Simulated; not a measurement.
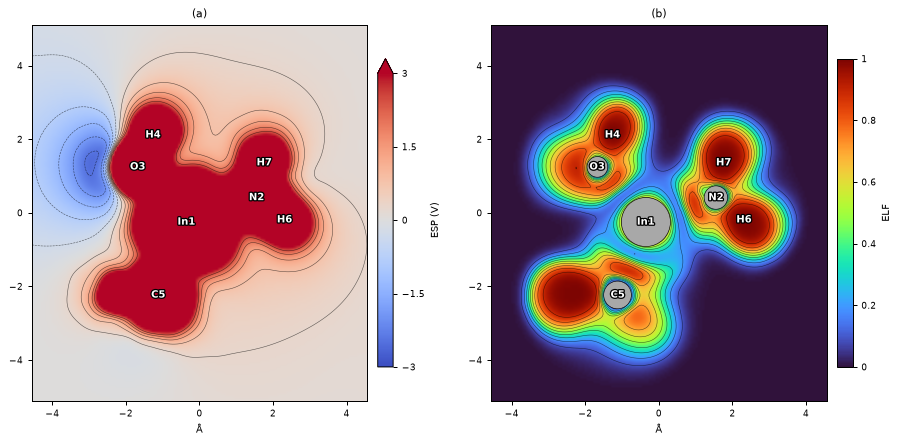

*CH₆InNO. (a) molecular electrostatic potential; (b) ELF on the plane of atoms O3, In1 and C5. Grey discs cover the atomic cores in the ELF map.*

The reactant side of a reaction path; geometry: PBE0-D4/def2-TZVP; a saddle point, not a minimum; core potentials replace the inner electrons of In.

Method: RKS PBE0-D4/def2-TZVPP.

The calculation's input:

```
crystal:
  periodic: [false, false, false]
  atoms:
    - {symbol: In, position_ang: [0.056589, -0.235784, -0.162411]}
    - {symbol: N, position_ang: [1.514117, -0.789832, 1.123859]}
    - {symbol: O, position_ang: [-0.160582, -1.544166, -1.655320]}
    - {symbol: H, position_ang: [0.460745, -2.274139, -1.619772]}
    - {symbol: C, position_ang: [-1.327189, 1.378104, -0.065521]}
    - {symbol: H, position_ang: [1.916302, -0.102067, 1.742490]}
    - {symbol: H, position_ang: [2.239262, -1.410274, 0.796251]}
    - {symbol: H, position_ang: [-2.191707, 1.144765, -0.685744]}
    - {symbol: H, position_ang: [-1.648138, 1.542732, 0.962892]}
    - {symbol: H, position_ang: [-0.859298, 2.290459, -0.436722]}
basis:
  gaussian: {orbitals: def2-TZVPP}
hamiltonian: {xc: pbe0, dispersion: d4}
output: {orbitals: {seedname: orbitals}}
```

Launched as:

```sh
dft run in.yaml --threads 4 --pin off --events-out ev --progress --plain --max-ram 9574MiB
```

### Read the bonding off the picture.

- The section cuts through In, N, O, H and C sites.
- In–O (2.00 Å): the ELF peaks at about 0.85 in the valence shell of O, 0.6 Å from its nucleus, and drops to about 0.15 between the two atoms.
- In–N (2.02 Å): the ELF peaks at about 0.85 in the valence shell of N, 0.6 Å from its nucleus, and drops to about 0.15 between the two atoms.
- C–In (2.13 Å): the ELF peaks at about 0.90 in the valence shell of C, 0.7 Å from its nucleus, and drops to about 0.20 between the two atoms.
- O–H (0.96 Å): the ELF climbs to about 1 towards the hydrogen, as it does in any bond to H; an ordinary covalent bond to hydrogen.
- N–H (1.01 Å): the ELF climbs to about 1 towards the hydrogen; a covalent bond by its length.
- The ELF also peaks beside O3, away from the bonds: lone-pair regions.
- Outside the dense part of the molecule the potential is most negative (−2.6 V) near O3.

Cost: a run of the PBE0-D4/def2-TZVPP calculation behind this (10 atoms in its input) needed 2.3 s of wall time on 4 threads of Arm Neoverse V1. The host was shared, so the time is rough. The program was a development build.
